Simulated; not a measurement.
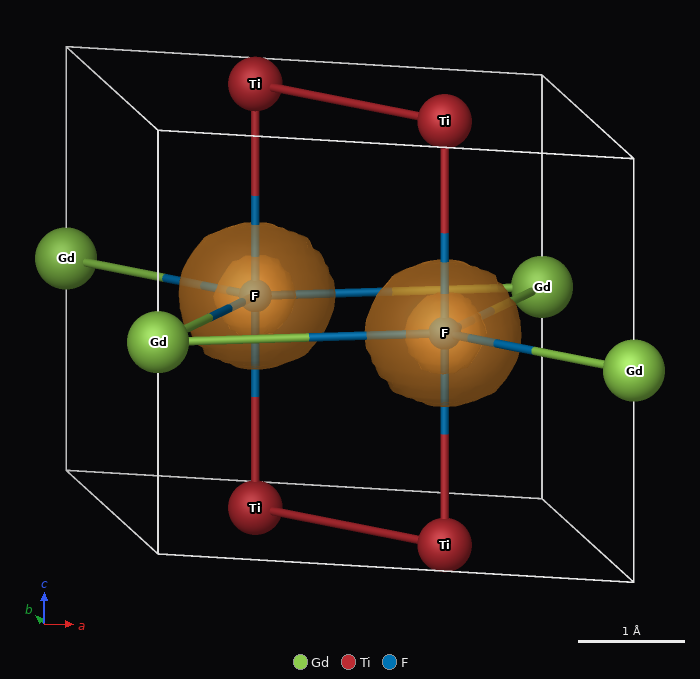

*GdTi2F2. Isosurface of the electron localisation function at 0.75 (orange), seen slightly off an axis. Core shells and regions of very low density are left out. Sticks mark near contacts.*

Space group P6/mmm; a generated structure, not necessarily the stable one; spin-polarised.

Computed with DFT PBE, scalar-relativistic, plane waves, PAW.

Core electrons are frozen (PAW), and the valence fields are smoothed inside the atomic spheres.

**What do the ELF domains correspond to?**

At this value the surface marks out two regions wrapped around F (the valence shell of each), counted in one cell of 5 atoms. Regions shared between cells count once.

Values along some short contacts:
Ti–F (2.03 Å): the ELF peaks at about 0.80 in the valence shell of F, 0.6 Å from its nucleus, and drops to about 0.05 between the two atoms; no localised pair shows between them. Gd–F (2.76 Å): the ELF is about 0.05 at the midpoint; no shared electron pair shows on this line.

The PBE cell relaxation behind this (5 atoms in its input) needed 3.8 min (wall time) on one thread of Arm Neoverse N1, with a peak memory of 0.5 GiB. The host was shared, so the time is rough. The program was a development build.
